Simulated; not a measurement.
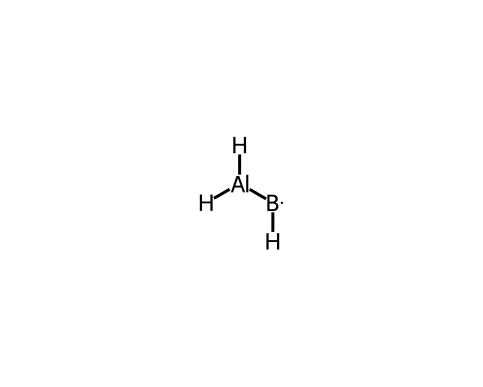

The species is neutral and a spin doublet.

> Write the SMILES.

[BH][AlH2]

> What is the molecular formula?

AlBH3.

> An optimisation with PBE0-D4/def2-TZVP gave a structure of which point group?

C2v.

More results for the same structure follow; atom numbers are the same in all pictures, views and colours differ. Computed geometry: PBE0-D4/def2-TZVP optimisation. No frequency run is at hand to confirm it as a minimum.

## Dipole moment

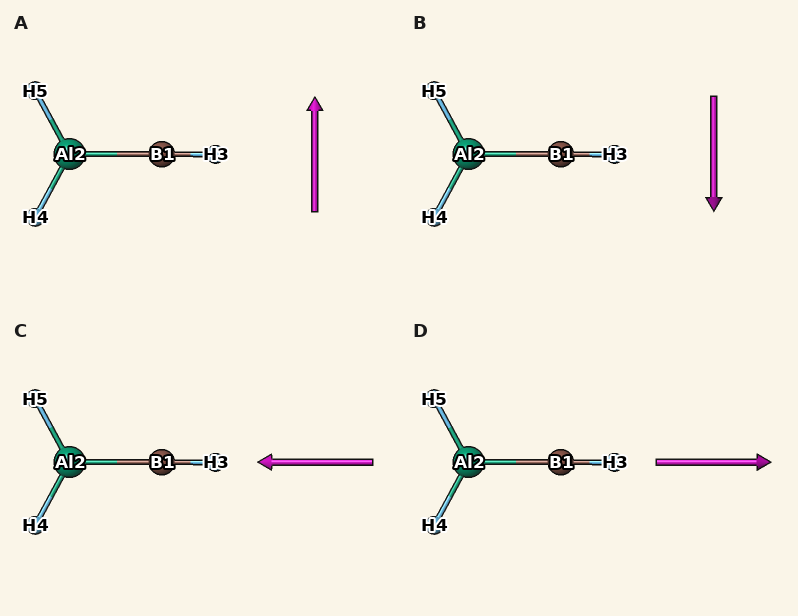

The same molecule four times, each with an arrow. No frequency run is at hand to confirm it as a minimum. Level of theory: UKS PBE0-D4/def2-TZVP.

> Which arrow points along the dipole moment, from the negative to the positive end?

D. The dipole moment is 0.91 D; it points from the side of H4, H5 to the side of H3 (the outermost atoms at the two ends).

## Electronic properties

No frequency run is at hand to confirm it as a minimum. Properties computed with UHF-CCSD(T), frozen core/def2-TZVPP.

> Give the T1 diagnostic at this level.

0.015.

> Estimate the ⟨S²⟩ of the determinant.

0.760.

## Charges

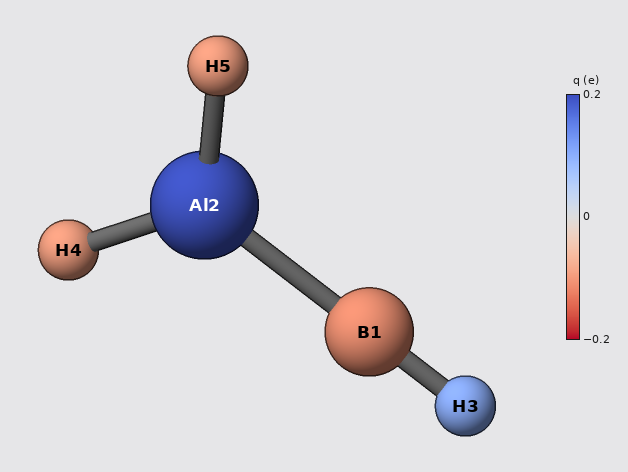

Atoms are coloured by their Mulliken charges. No frequency run is at hand to confirm it as a minimum. Properties computed with UKS PBE0-D4/def2-TZVP.

Give the Mulliken charges atom by atom.

| atom | value (e) |
| --- | --- |
| B1 | −0.10 |
| Al2 | 0.19 |
| H3 | 0.10 |
| H4 | −0.09 |
| H5 | −0.09 |

Mulliken values depend strongly on the basis set and can even reverse the polarity of a bond.

Wall-clock times with 5 atoms in the input: CCSD(T)/def2-TZVPP, 13 s; PBE0-D4/def2-TZVP relaxation, 13 s. They ran on 2 threads of Intel Xeon Platinum 8259CL. Launch command: `dft run in.yaml --threads 2 --pin off --events-out ev --progress --plain --max-ram 4352MiB`. Each time covers all that its run computed. The hosts were shared with other jobs. The program was a development build.
